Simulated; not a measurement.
# Band gap in an electric field: 1T-MgCl₂ monolayer

Runs of 1T-MgCl₂ monolayer, by PBE; each point is a run of its own.

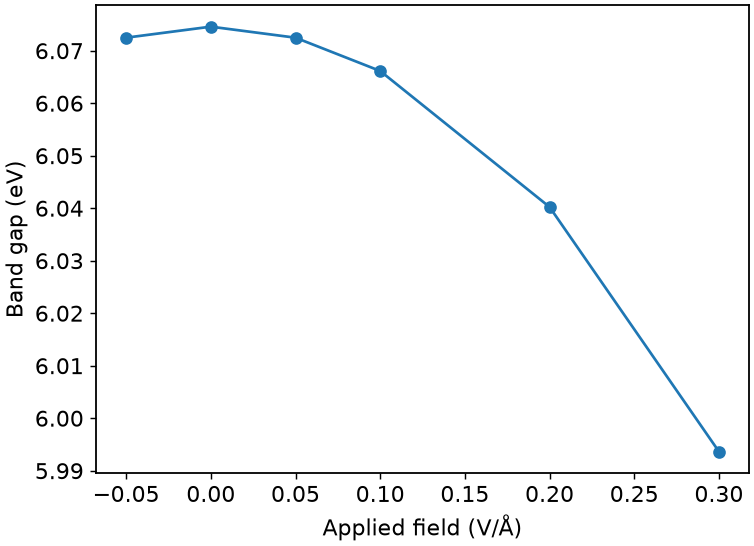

Without a field the gap is 6.07 eV; at 0.3 V/Å it is 5.99 eV.

Values given without a source come from calculations.

Measured cost of this study's runs, whether or not they are used above (PBE-D3(BJ), MgCl2, 3 atoms, k-mesh 18×18×1, cutoff 420 eV), all on 2 threads of Arm Neoverse N1, shared host:

| run | runs | wall time |
| --- | --- | --- |
| SCF, bands and DOS | 2 | 49 s each |
| SCF and bands | 4 | 30 to 36 s each |
